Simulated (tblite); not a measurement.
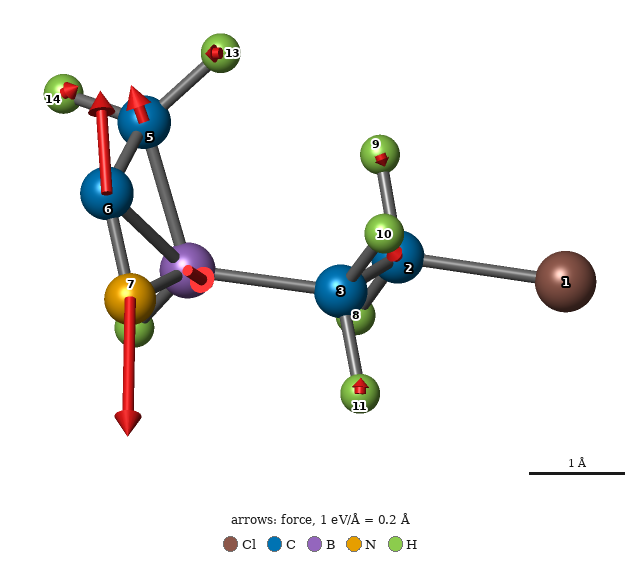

Starting geometry of C$_{4}$H$_{7}$BClN with the computed forces as red arrows. A ball-and-stick model, seen at a tilt.

Method: GFN2-xTB geometry optimisation, gas phase (tblite). 

**What follows when this structure is relaxed?**

It isn't relaxed: the largest force vector, on the N atom, is 8.25 eV/Å. The final displacements have little in common with the starting forces (cosine between the two patterns 0.01). The largest move after the best rigid fit is that of the N atom, 1.90 Å. Largest moves by element: N 1.90 Å, H 1.53 Å, C 0.85 Å, B 0.64 Å, Cl 0.36 Å. Near-neighbour distances that change, for instance: B–N 1.529 → 3.498 Å, B–C 1.738 → 2.510 Å, B–C 1.627 → 1.572 Å, B–H 1.195 → 1.170 Å. Bonds break: B–N (1.53 → 3.50 Å). Bond angles that change, for instance: C–C–N 121.1° → 178.9°, B–C–C 69.1° → 112.1°, H–C–H 119.6° → 107.4°. After 203 geometry steps the energy has fallen by 1.706 eV.

Time and hardware: the GFN2-xTB geometry optimisation behind this (14 atoms in its input) took 2.1 s of wall time on one thread of Arm Neoverse N1, with a peak memory of 0.18 GiB. The host was shared with other jobs, which can slow a run.
